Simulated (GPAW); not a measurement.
# 1 ML Fe on Ir(111), fcc site, 3 substrate layers: which magnetic order is lowest, part 2 of 2

A self-consistent run ends on one state, which hangs on the start. Several orders of 1 ML Fe on Ir(111), fcc site, 3 substrate layers are started in GPAW and their energies compared.

GPAW 26.7.0; PBE; plane waves with GPAW's PAW setups, scalar-relativistic.

So far. Step 2 (Run 1 (ferro +)): After 29 cycles the largest moment stands at 2.73 μB.

### 3. Order 2, typed as antiferro q=(0,1/2,0) +-

An opposed order shows whether the pairs that it reverses prefer unlike signs.

This order needs a doubled cell of 8 atoms. Its mesh is chosen so that both cells sample the same points.

The input, order2.py:

```python
import json
import numpy as np
from ase import Atoms
from ase.parallel import paropen, parprint
from gpaw import GPAW

atoms = Atoms(['Ir', 'Ir', 'Ir', 'Ir', 'Ir', 'Ir', 'Fe', 'Fe'],
    cell=[[2.709068, 0.0, 0.0],
         [-2.709068, 4.692242, 0.0],
         [0.0, 0.0, 20.518987]],
    scaled_positions=[[0.0, 0.0, 0.341147],
         [0.0, 0.5, 0.341147],
         [0.666667, 0.1666665, 0.448947],
         [0.666667, 0.6666665, 0.448947],
         [0.333333, 0.3333335, 0.556747],
         [0.333333, 0.8333335, 0.556747],
         [0.0, 0.0, 0.658853],
         [0.0, 0.5, 0.658853]],
    pbc=True,
    magmoms=[0.0, 0.0, 0.0, 0.0, 0.0, 0.0, 2.8, -2.8])
atoms.calc = GPAW(mode={'name': 'pw', 'ecut': 500},
    xc='PBE',
    kpts={'size': (14, 7, 1), 'gamma': True},
    occupations={'name': 'fermi-dirac', 'width': 0.05},
    convergence={'density': 1e-05, 'energy': 1e-05},
    maxiter=250,
    symmetry={'tolerance': 1e-4},
    txt='order2.txt')
e = atoms.get_potential_energy(force_consistent=True)
res = {'free_energy': e, 'energy_sigma0': atoms.get_potential_energy(), 'fermi_energy': atoms.calc.get_fermi_level()}
res['moments'] = atoms.get_magnetic_moments().tolist()
res['total'] = atoms.get_magnetic_moment()
parprint('site moments (muB):', np.round(res['moments'], 3))
parprint(f"total moment: {res['total']:.3f} muB")
parprint(f'free energy: {e:.6f} eV')
atoms.calc.write('order2.gpw')
with paropen('results.json', 'w') as f:
    json.dump(res, f)
```

Started as:

```bash
$ OMP_NUM_THREADS=1 mpirun -n 4 gpaw python order2.py > order2.log
```

Numbers of over 12 decimals in the logs are rounded to 6 here.

Output:

```text
site moments (muB): [-0.061  0.061  0.071 -0.071 -0.012  0.012  2.669 -2.669]
total moment: -0.000 muB
free energy: -70.493115 eV

--- order2.txt ---
Input parameters:
  mode=PW(ecut=500),
  convergence={'density': 1e-05, 'energy': 1e-05},
  kpts=MonkhorstPack(size=(14, 7, 1), gamma=True),
  maxiter=250,
  occupations=Occupations(name='fermi-dirac', width=0.05),
  symmetry=Symmetry(tolerance=0.0001),
  xc=XC(name='PBE')

Diagonalizing LCAO Hamiltonian
Converting LCAO to pw mode

         Fe
          Fe

           Ir

            Ir
              Ir

         Ir
          Ir

Atoms  # Å, Bohr magnetons
|   | symbol |         x |        y |         z |    initial magnetic moments |
|---|--------|-----------|----------|-----------|-----------------------------|
| 0 |     Ir |  0.000000 | 0.000000 |  6.999991 | ( 0.0000,  0.0000,  0.0000) |
| 1 |     Ir | -1.354534 | 2.346121 |  6.999991 | ( 0.0000,  0.0000,  0.0000) |
| 2 |     Ir |  1.354535 | 0.782040 |  9.211938 | ( 0.0000,  0.0000,  0.0000) |
| 3 |     Ir |  0.000001 | 3.128161 |  9.211938 | ( 0.0000,  0.0000,  0.0000) |
| 4 |     Ir | -0.000001 | 1.564081 | 11.423884 | ( 0.0000,  0.0000,  0.0000) |
| 5 |     Ir | -1.354535 | 3.910202 | 11.423884 | ( 0.0000,  0.0000,  0.0000) |
| 6 |     Fe |  0.000000 | 0.000000 | 13.518996 | ( 0.0000,  0.0000,  2.8000) |
| 7 |     Fe | -1.354534 | 2.346121 | 13.518996 | ( 0.0000,  0.0000, -2.8000) |

Unit cell  # Å
| periodic |         x |        y |         z |   lengths |     angles |
|----------|-----------|----------|-----------|-----------|------------|
|      yes |  2.709068 | 0.000000 |  0.000000 |  2.709068 |  90.000000 |
|      yes | -2.709068 | 4.692242 |  0.000000 |  5.418135 |  90.000000 |
|      yes |  0.000000 | 0.000000 | 20.518987 | 20.518987 | 120.000007 |

Number of symmetries: 1

BZ-sampling:
  Number of BZ points: 98
  Number of IBZ points: 50

  Monkhorst-Pack size: [14, 7, 1]
  Monkhorst-Pack shift: [0.035714, 0.0, 0.0]

Plane wave coefficients: 6684
Cutoff: 500.0 eV

Spin-components: 2 (collinear spins)
Bands:           68
Projectors:      48
Spin-degeneracy: 1
Datatype:        complex128

Parallelization:
  kpt:    4
  domain: 1
  band:   1

Density:
  Valence electrons: 106.0
  Components: 2
  Grid points: [ 14  28 108]
  Charge: 0.0  # |e|

Potential:
  Grid points: [ 14  28 108]

[... setups left out ...]
Reference energy: -2976148.005213  # eV

eigensolver:
  PPCG
  Converge bands: occupied
  niter=2

density mixing:
  MSR1-Mixer
  Pratt-step length: 0.05
  Maximum mixing coefficient: 0.75
  Old densities: 10
  SVD Regularization: 0.005
  Good broyden scale: 1.0
  Trust region scale: 1.0
  Backstep threshold: 4.0
  History deletion threshold: 6.0
  Fourier metric: weight=20.0, sigma=0.015

occupation numbers:
  Fermi-Dirac:
    width: 0.0500  # eV

poisson solver:
  ecut: 4000.0  # eV

xc functional:
  name: PBE with 2 nearest neighbor stencil

convergence criteria:
- Maximum integral of absolute [dens]ity change: 1e-05 electrons / valence electron
- Maximum [total energy] change in last 3 cyles: 1e-05 eV / valence electron
- Maximum integral of absolute [eigenst]ate change: 4e-08 eV^2 / valence electron
maximum number of iterations: 250

SCF iterations
|iter     |      energy | eigst |  dens |  magmom |
|---------|-------------|-------|-------|---------|
|iter:   1|       0s |  -75.186143 | +0.31 |       |  -0.0000|
|iter:   2|      22s | -129.980146 | -0.24 | -0.86 |  -0.0000|
|iter:   3|      43s |  -71.806156 | -0.67 | -0.55 |  -0.0000|
|iter:   4|      64s |  -70.950907 | -1.91 | -1.18 |  -0.0000|
|iter:   5|      85s |  -70.750656 | -2.35 | -1.31 |  +0.0000|
|iter:   6|     106s |  -70.403895 | -2.08 | -1.33 |  +0.0000|
|iter:   7|     127s |  -70.280036 | -1.99 | -1.49 |  -0.0000|
|iter:   8|     148s |  -70.290119 | -2.51 | -1.62 |  +0.0000|
|iter:   9|     169s |  -70.296246 | -2.84 | -1.65 |  +0.0000|
|iter:  10|     190s |  -70.345618 | -3.00 | -1.78 |  +0.0000|
|iter:  11|     211s |  -70.394316 | -3.03 | -1.90 |  -0.0000|
|iter:  12|     232s |  -70.444531 | -2.98 | -2.05 |  +0.0000|
|iter:  13|     253s |  -70.451103 | -3.26 | -2.04 |  -0.0000|
|iter:  14|     274s |  -70.445450 | -3.58 | -2.14 |  +0.0000|
|iter:  15|     295s |  -70.447523 | -4.03 | -2.60 |  -0.0000|
|iter:  16|     316s |  -70.449717 | -3.99 | -2.75 |  +0.0000|
|iter:  17|     337s |  -70.448789 | -4.37 | -2.86 |  -0.0000|
|iter:  18|     358s |  -70.448405 | -4.89 | -2.86 |  +0.0000|
|iter:  19|     378s |  -70.448421c| -5.64 | -3.42 |  -0.0000|
|iter:  20|     399s |  -70.448390c| -6.07 | -3.52 |  +0.0000|
|iter:  21|     420s |  -70.448396c| -6.45 | -4.23 |  -0.0000|
|iter:  22|     441s |  -70.448408c| -6.90 | -4.20 |  +0.0000|
|iter:  23|     462s |  -70.448406c| -7.05 | -4.19 |  -0.0001|
|iter:  24|     483s |  -70.448402c| -7.29 | -4.01 |  +0.0000|
|iter:  25|     502s |  -70.448406c| -7.57c| -4.64 |  -0.0000|
|iter:  26|     515s |  -70.448410c| -7.64c| -4.90 |  -0.0000|
|iter:  27|     525s |  -70.448410c| -8.02c| -5.27c|  -0.0000|

Converged in 27 steps
Energy contributions relative to reference atoms: (reference = -2976148.005213)

Energy contributions:
  Kinetic:          30.650281
  Coulomb:         -28.320334
  Zero:             -1.202649
  External:          0.000000
  Xc:              -71.531005
  Entropy:          -0.089409
  Spinorbit:         0.000000
  ----------------------------
  Free energy:     -70.493115
  Extrapolated:    -70.448410

dipole moment: (-16.409383, -28.474032, 0.096690)  # |e|*Ang

Total magnetic moment: (0.000000, 0.000000, -0.000000)

Local magnetic moments
|        x |        y |         z |
|----------|----------|-----------|
| 0.000000 | 0.000000 | -0.060527 |  # Ir   0
| 0.000000 | 0.000000 |  0.060527 |  # Ir   1
| 0.000000 | 0.000000 |  0.070726 |  # Ir   2
| 0.000000 | 0.000000 | -0.070726 |  # Ir   3
| 0.000000 | 0.000000 | -0.012203 |  # Ir   4
| 0.000000 | 0.000000 |  0.012202 |  # Ir   5
| 0.000000 | 0.000000 |  2.668666 |  # Fe   6
| 0.000000 | 0.000000 | -2.668665 |  # Fe   7

Fermi level: 2.799
Eigenvalues  # (at kpt = [0.000, 0.000, 0.000])
| band index |      eig [eV] | occ [0-1] |      eig [eV] | occ [0-1] |
|------------|---------------|-----------|---------------|-----------|
|          0 |       -47.310 |     1.000 |       -47.310 |     1.000 |
|        ... |               |           |               |           |
|         44 |         1.434 |     1.000 |         1.434 |     1.000 |
|         45 |         1.555 |     1.000 |         1.555 |     1.000 |
|         46 |         1.756 |     1.000 |         1.756 |     1.000 |
|         47 |         1.889 |     1.000 |         1.889 |     1.000 |
|         48 |         1.986 |     1.000 |         1.986 |     1.000 |
|         49 |         2.346 |     1.000 |         2.346 |     1.000 |
|         50 |         2.429 |     0.999 |         2.429 |     0.999 |
|         51 |         2.496 |     0.998 |         2.496 |     0.998 |
|         52 |         2.919 |     0.084 |         2.919 |     0.084 |
|         53 |         3.058 |     0.006 |         3.058 |     0.006 |
|         54 |         3.097 |     0.003 |         3.097 |     0.003 |
|         55 |         3.135 |     0.001 |         3.135 |     0.001 |
|         56 |         3.416 |     0.000 |         3.416 |     0.000 |
|         57 |         3.604 |     0.000 |         3.604 |     0.000 |
|         58 |         3.855 |     0.000 |         3.855 |     0.000 |
|         59 |         3.906 |     0.000 |         3.906 |     0.000 |
|        ... |               |           |               |           |
|         67 |         7.502 |     0.000 |         7.502 |     0.000 |

No gap
No difference between direct/indirect transitions
```

Elapsed: 9.3 min, on 4 MPI ranks of Arm Neoverse V1, shared host; peak memory 1.9 GiB.

Spin moment in the augmentation sphere by atom:

```tsv
atom	spin moment in the augmentation sphere (μB)
Ir1	-0.06
Ir2	0.06
Ir3	0.07
Ir4	-0.07
Ir5	-0.01
Ir6	0.01
Fe7	2.67
Fe8	-2.67
```

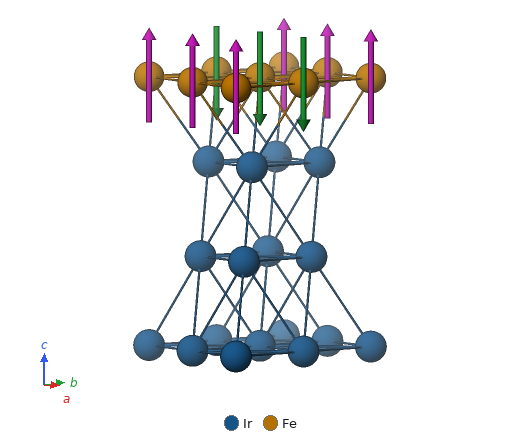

Spin moment in the augmentation sphere as arrows, the longest 2.67 μB. Up and down stand for the sign. Arrows give size and sign along the axis of quantisation, drawn up and down the page. The two directions have two colours. 2×1×1 cells are drawn. Some periodic images of atoms are drawn too.

Numbers from this step:

* magnetization: 0 μB
* final state: antiferromagnetic

It lies 9.79 meV a seeded atom over the first start, and its largest moment is 2.67 μB against 2.73 μB.

### 4. Order 3, typed as no spin polarisation

This run holds no moments, which gives a state to set the others against.

The input, nospin.py:

```python
import json
import numpy as np
from ase import Atoms
from ase.parallel import paropen, parprint
from gpaw import GPAW

atoms = Atoms(['Ir', 'Ir', 'Ir', 'Fe'],
    cell=[[2.709068, 0.0, 0.0],
         [-1.354534, 2.346121, 0.0],
         [0.0, 0.0, 20.518987]],
    scaled_positions=[[0.0, 0.0, 0.341147],
         [0.666667, 0.333333, 0.448947],
         [0.333333, 0.666667, 0.556747],
         [0.0, 0.0, 0.658853]],
    pbc=True)
atoms.calc = GPAW(mode={'name': 'pw', 'ecut': 500},
    xc='PBE',
    kpts={'size': (14, 14, 1), 'gamma': True},
    occupations={'name': 'fermi-dirac', 'width': 0.05},
    convergence={'density': 1e-05, 'energy': 1e-05},
    maxiter=250,
    symmetry={'tolerance': 1e-4},
    txt='nospin.txt')
e = atoms.get_potential_energy(force_consistent=True)
res = {'free_energy': e, 'energy_sigma0': atoms.get_potential_energy(), 'fermi_energy': atoms.calc.get_fermi_level()}
parprint(f'free energy: {e:.6f} eV')
atoms.calc.write('nospin.gpw')
with paropen('results.json', 'w') as f:
    json.dump(res, f)
```

Started as:

```bash
$ OMP_NUM_THREADS=1 mpirun -n 4 gpaw python nospin.py > nospin.log
```

Output:

```text
free energy: -34.733574 eV

--- nospin.txt ---
Input parameters:
  mode=PW(ecut=500),
  convergence={'density': 1e-05, 'energy': 1e-05},
  kpts=MonkhorstPack(size=(14, 14, 1), gamma=True),
  maxiter=250,
  occupations=Occupations(name='fermi-dirac', width=0.05),
  symmetry=Symmetry(tolerance=0.0001),
  xc=XC(name='PBE')

Diagonalizing LCAO Hamiltonian
Converting LCAO to pw mode

       Fe

        Ir

           Ir

[...]
|          0 |       -47.352 |     2.000 |
|        ... |               |           |
|         21 |         1.168 |     2.000 |
|         22 |         1.224 |     2.000 |
|         23 |         1.224 |     2.000 |
|         24 |         1.803 |     2.000 |
[...]
|         32 |         3.457 |     0.000 |
|         33 |         3.458 |     0.000 |
|         34 |         7.540 |     0.000 |
|         35 |         7.926 |     0.000 |

No gap
No difference between direct/indirect transitions

[key lines of the parts left out:]
Free energy:     -34.733574
Converged in 23 steps
dipole moment: (-8.217032, -14.231934, 0.036606)  # |e|*Ang
Fermi level: 2.655
```

Wall time 29 s (4 MPI ranks); peak memory 0.82 GiB.

Numbers from this step:

| Item | Value |
| --- | --- |
| final state | non-magnetic (no spin polarisation) |

It lies 523 meV a seeded atom over the first start.

### 5. Ranking

These are free energies at a smearing of 0.05 eV, so its entropy term is in the differences. They are divided by the number of seeded atoms, so that cells of unlike size compare. Wavevectors q in the names are fractions of the reciprocal vectors of the first run's cell.

Orders:

```tsv
start	final state	typed order kept	energy over the lowest (meV a seeded atom)	largest site moment (μB)	net moment (μB a primitive cell)	mesh matched	CPU time (s)
ferro +	ferromagnetic	yes	0	2.727	2.723	yes	272.1
antiferro q=(0,1/2,0) +-	antiferromagnetic	yes	9.793	2.669	0	yes	2230
no spin polarisation	non-magnetic	-	522.8	0	0	yes	116.2
```

### 6. What came out

* lowest state found: ferromagnetic (typed ferro +)
* largest site moment: 2.73 μB
* next state: antiferromagnetic, 9.79 meV a seeded atom higher
* energy gained by spin polarisation: 523 meV a seeded atom

**Reading.** The lowest state found is ferromagnetic, reached from the start ferro +, with moments up to 2.73 μB. The next state costs 9.8 meV a seeded atom. This is the lowest of 3 finished starts, no proof of the ground state.

[Logs and program files are shortened in this print: banners, set-up blocks, solver, clock and traceback lines can be left out without a mark of their own.]

[Logs are printed without paths, hosts, clocks, repeated set-up lines and the standing remarks that a program may print on its own settings, such as how far it seeks lower states.]

[Hosts, paths, dates, database ids (printed as entryN), source tags and the programs' standing remarks are cut or masked in the printed files.]

[Where a cell is said to come from a database of computed structures, the database is the Materials Project.]
